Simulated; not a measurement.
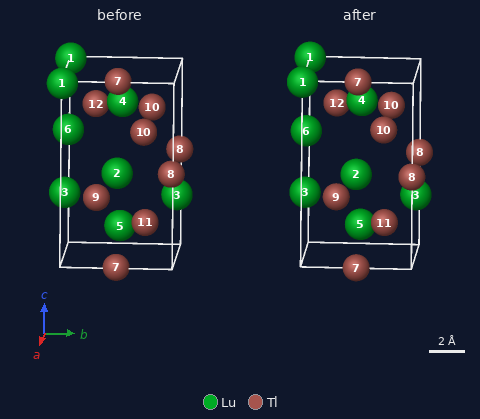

The structure of a crystal of LuTl (a generated structure, set up in P1) (coarse preliminary run) before (left) and after (right) a relaxation, at one scale.

The picture is a spheres-only view of the cell of the calculation, seen from a free direction.

Method: DFT PBE, scalar-relativistic, plane waves, PAW.

Input
```yaml
crystal:
  lattice:
    - [-0.0663872926, 0.0040025638, 5.1755391276]
    - [6.5147146601, 0.0328839448, -0.0854807312]
    - [0.0569566631, 11.225500507, 0.0089265196]
  atoms:
    - { symbol: Lu, position: [0.0053279112, 0.0071398041, -0.0096721975] }
    - { symbol: Lu, position: [-0.0276191192, 0.5008278387, 0.5081281377] }
    - { symbol: Lu, position: [0.5205148888, 1.0018087836, 0.3382946662] }
    - { symbol: Lu, position: [0.4919833331, 0.5069555599, 0.8295011599] }
    - { symbol: Lu, position: [0.5259116776, 0.497481271, 0.1666545419] }
    - { symbol: Lu, position: [0.4824790722, 0.0268742918, 0.6719553285] }
    - { symbol: Tl, position: [-0.0465821252, 0.4987352527, -0.0004296831] }
    - { symbol: Tl, position: [-0.0011832462, 0.9845755234, 0.5123891884] }
    - { symbol: Tl, position: [0.0366763793, 0.2495428524, 0.2482334874] }
    - { symbol: Tl, position: [0.000872613, 0.7348972803, 0.7352800211] }
    - { symbol: Tl, position: [-0.0087587702, 0.7549394134, 0.2488265249] }
    - { symbol: Tl, position: [0.0203773857, 0.2362221287, 0.7508388246] }
basis:
  ecutwfc: 420
kpoints:
  mp_grid: { grid: [4, 4, 2] }
hamiltonian:
  xc: pbe
scf:
  occupations: { method: gaussian, width: 0.2 }
  lower_state_search: "off"
output:
  forces: true
  stress: true
  eigenvalues: true
relax:
  adjacent_minimum: "off"
  f_tol: 0.025
  max_steps: 60
  cell: { stress_tol: 0.25 }
```

Launched with:
```bash
dft run input.yaml --threads 1 --pin off --max-ram 2560MiB --backend cpu --events-out ev --progress --plain --runs-dir out
```

Summarise the run.

The run was cut off at its time limit before the relaxation converged, so the last structure is only a point on the way. The largest move relative to the cell is that of Lu6, 0.19 Å roughly along [3 −3 −1]. Largest moves by element: Lu 0.19 Å, Tl 0.19 Å. Cell: a 5.176 → 5.063 Å (−2.2 %), b 6.515 → 6.431 Å (−1.3 %), c 11.226 → 11.214 Å (−0.1 %), β 89.9° → 90.1°, γ 91.5° → 90.7°. Volume −3.5 %. Among the contacts that change: Lu5–Tl7 3.509 → 3.197 Å, Lu5–Tl11 3.404 → 3.129 Å, Tl8–Tl10 2.971 → 3.238 Å, Lu6–Tl10 3.401 → 3.164 Å. Bond angles that change, for instance: Tl12–Lu6–Tl12 115.3° → 108.3°, Tl8–Lu6–Tl10 135.0° → 141.8°, Tl8–Lu6–Tl10 135.9° → 141.9°. The space group stays P1 (No. 1). After 1 geometry step the energy has fallen by 0.628 eV per cell of the calculation. Largest force component: 1 eV/Å at the start, 0.34 eV/Å at the end. Pressure: −0.83 GPa at the start and 0.12 GPa at the end. Cost: 6.9 min on 1 thread of Arm Neoverse V2, on a shared host, peak memory 1 GiB.
